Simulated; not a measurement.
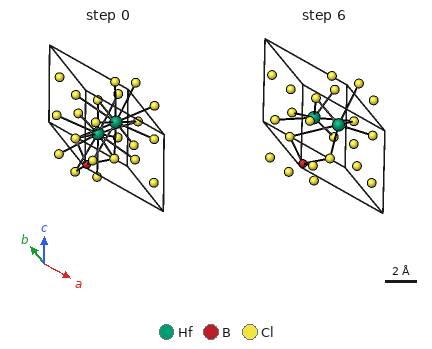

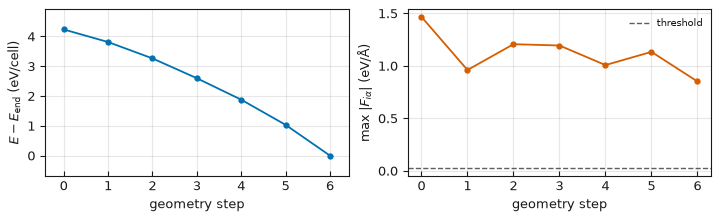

First and last geometry of a relaxation of crystalline Hf2BCl6 (a generated structure, set up in P1) (coarse preliminary run), with the history of the run. The picture is a ball-and-stick view of the cell of the calculation, reduced to other axes, seen from a free direction. Lengths and directions refer to the drawn axes.

These are results of DFT PBE, scalar-relativistic, plane waves, PAW, not measurements. Settings: plane-wave cutoff 420 eV; k-point mesh 4 × 4 × 4; occupations gaussian; smearing width 0.2 eV; no spin polarisation; cell and atoms relaxed; force threshold 0.025 eV/Å; at most 60 steps.

Q: Did the run converge, and what did it change?

A: The run was cut off at its time limit before the relaxation converged, so the last structure is only a point on the way. The energy falls by 4.237 eV per cell of the calculation in 6 geometry steps. Largest force component: 1.5 eV/Å at the start, 0.85 eV/Å at the end. The pressure goes from 1.83 to 3.40 GPa. The largest move relative to the cell is that of a Hf atom, 1.00 Å along [1 3 3]. By element the largest moves are Hf 1.00 Å, Cl 0.50 Å, B 0.21 Å. Cell: a 5.993 → 6.261 Å (+4.5 %), b 6.035 → 6.137 Å (+1.7 %), c 6.100 → 6.510 Å (+6.7 %), α 91.1° → 90.8°, β 117.8° → 117.2°, γ 119.3° → 120.0°. Volume +13.5 %. Some distances before and after: Cl–Hf 3.027 → 4.278 Å, Cl–Hf 3.319 → 4.380 Å, Hf–Hf 4.007 → 2.973 Å, Cl–Hf 3.113 → 4.147 Å. New near contacts form: Hf–Hf (4.01 → 2.97 Å). Near contacts open: Cl–Hf (3.03 → 4.28 Å), Cl–Hf (3.11 → 4.15 Å), Cl–Hf (3.20 → 4.17 Å), Cl–Hf (3.23 → 4.24 Å). Bond angles that change, for instance: Cl–Hf–Cl 94.2° → 131.1°, Cl–Hf–Cl 97.0° → 132.2°, Hf–Cl–B 98.9° → 129.2°. The space group stays P1 (No. 1). The run took 9.2 min on 1 thread of Arm Neoverse N1, with other jobs on the host, peak memory 0.63 GiB.
